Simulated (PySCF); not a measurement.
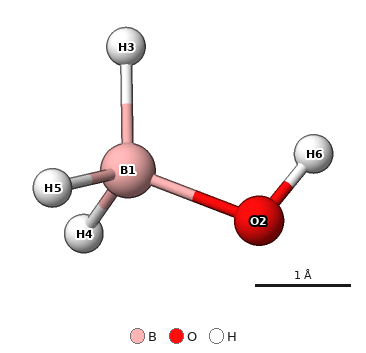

Figure 1. The input geometry (ball-and-stick view, seen on its broad side; atoms are numbered from 1 in the order of the input).

NMR shielding calculation, with input and output: BH₄O (charge −1)

The run: NMR shielding calculation of BH₄O, charge −1. Method and program: GIAO PBE0/pcSseg-1 NMR shielding, non-relativistic, gas phase (PySCF 2.14.0).

The geometry comes from this level: GFN2-xTB, MD frame at 250 fs, 300 K. It belongs to a series of runs on one base structure; here: MD frame at 250 fs, 300 K. Figures and captions count atoms from 1; the log counts them from 0 in places.

### Input
```
{"job": {"kind": "nmr", "xc": "PBE0", "basis": "pcSseg-1", "pop": false}, "charge": -1, "multiplicity": 1}
B     -0.706800    -0.589800     0.057800
O      0.416500    -0.503700     1.076900
H     -1.811500     0.028900     0.441600
H     -0.289800    -0.220200    -1.030500
H     -1.043200    -1.782400    -0.127500
H      0.141600     0.288900     1.593500
```

The first line tells a small driver script what to run in PySCF; the rest is the geometry in Å.

Launch command:
```bash
OMP_NUM_THREADS=1 python <driver script> task.json out
```

### Log
```
coarse grid: 4656 points
cycle   1  E = -102.2206612282  dE = -1.053e-01  |g| = 7.474e-01  |ddm| = 1.797e+00
cycle   2  E = -102.0828459108  dE =  1.378e-01  |g| = 1.156e+00  |ddm| = 2.469e+00
cycle   3  E = -102.3466389910  dE = -2.638e-01  |g| = 8.975e-02  |ddm| = 1.693e+00
cycle   4  E = -102.3485554872  dE = -1.916e-03  |g| = 3.009e-02  |ddm| = 9.641e-02
cycle   5  E = -102.3488164705  dE = -2.610e-04  |g| = 3.584e-03  |ddm| = 3.311e-02
cycle   6  E = -102.3488194126  dE = -2.942e-06  |g| = 4.135e-04  |ddm| = 4.702e-03
final grid: 43904 points
cycle   7  E = -102.3692463190  dE = -1.458e-05  |g| = 5.358e-03  |ddm| = 1.036e-02
cycle   8  E = -102.3692414034  dE =  4.916e-06  |g| = 7.524e-03  |ddm| = 8.244e-03
cycle   9  E = -102.3692513276  dE = -9.924e-06  |g| = 5.735e-04  |ddm| = 5.585e-03
cycle  10  E = -102.3692514012  dE = -7.361e-08  |g| = 1.023e-04  |ddm| = 7.182e-04
cycle  11  E = -102.3692514046  dE = -3.425e-09  |g| = 1.120e-05  |ddm| = 1.243e-04
cycle  12  E = -102.3692514047  dE = -4.002e-11  |g| = 2.087e-06  |ddm| = 1.846e-05
```

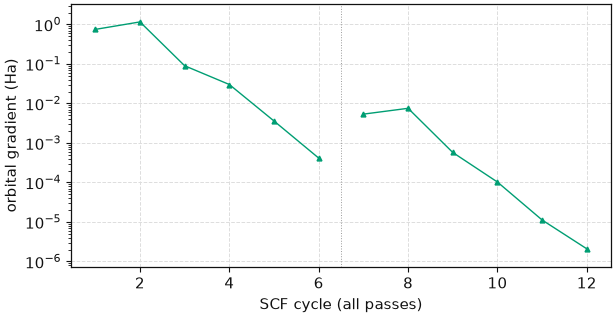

Figure 2. Convergence of the self-consistent field: orbital gradient against the SCF cycle. The dotted line marks the change from a coarse to the final integration grid. The first 6 cycles use a coarse grid, the final grid takes over at cycle 7, and the field converges after 12 cycles in all.

```
converged SCF energy = -102.3692514047

GIAO shielding tensors (ppm)
atom      isotropic    diamagn.    paramagn.     s11        s22        s33       span
  0 B      113.750     183.849     -70.098     94.716     97.874    148.661     53.946
  1 O      349.471     387.321     -37.850    285.777    318.264    444.372    158.596
  2 H       27.984      29.003      -1.020     25.642     26.224     32.085      6.443
  3 H       28.280      30.009      -1.728     25.652     26.552     32.637      6.984
  4 H       28.236      29.390      -1.154     26.144     26.875     31.690      5.545
  5 H       33.042      31.103       1.939     22.802     32.027     44.296     21.494
```

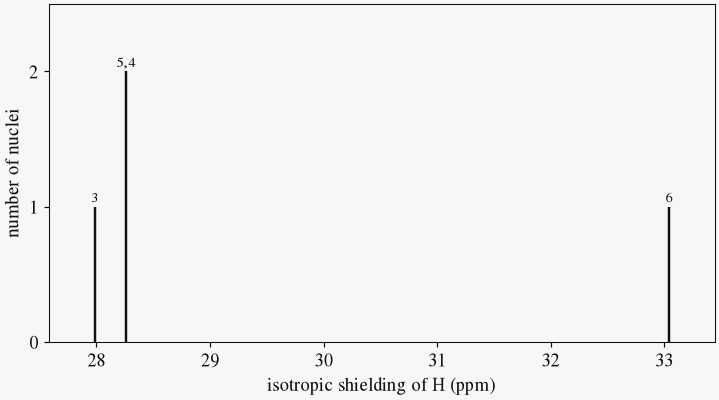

Figure 3. Isotropic shieldings of the hydrogen nuclei in this fixed geometry, labelled by atom number; shielding grows to the right, so chemical shift grows to the left. The least shielded is H3 (28.0 ppm), the most shielded H6 (33.0 ppm).

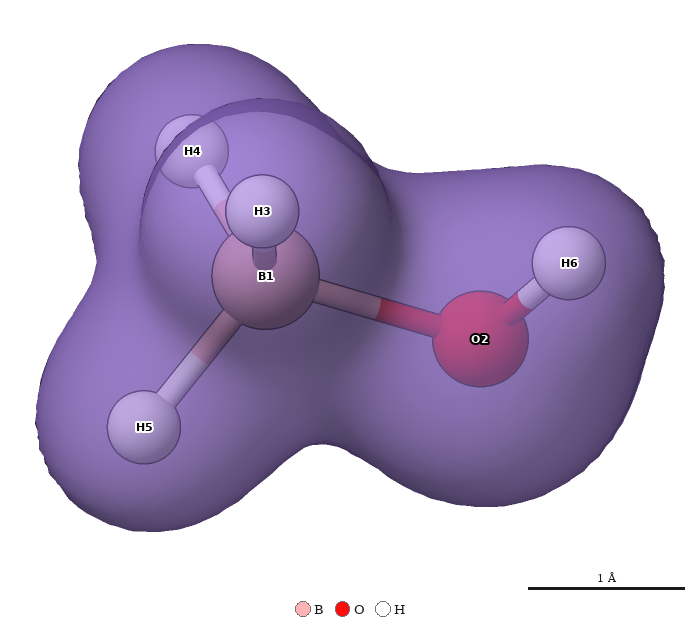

Figure 4. Isosurface of the total electron density at 0.2 e/Å³ (purple), seen from the side. At this value the surface is in one piece. On the grid the lowest density along these lines, outside the cores, is 0.97 e/Å³ (B–O, 1.52 Å), 2.3 e/Å³ (O–H, 0.99 Å) and 1.1 e/Å³ (B–H, 1.22 Å).

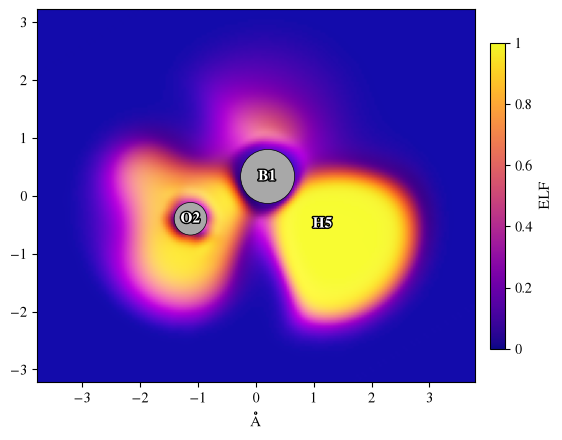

Figure 5. ELF on the plane of atoms O2, B1 and H5. Grey discs, where drawn, cover atomic cores. The section cuts through B, O and H sites.

### Summary

- outcome: converged
- total energy: −102.369251 hartree
- HOMO: −0.48 eV
- LUMO: 6.85 eV
- isotropic shielding, B: 113.8 ppm
- isotropic shielding, O: 349.5 ppm
- isotropic shielding, H: 28.0 to 33.0 ppm
- hardware: 1 CPU thread, shared host
- wall time: 4.1 s
- peak memory: 0.28 GiB

Hardware used: one thread of AMD EPYC. The machine was shared with other jobs.
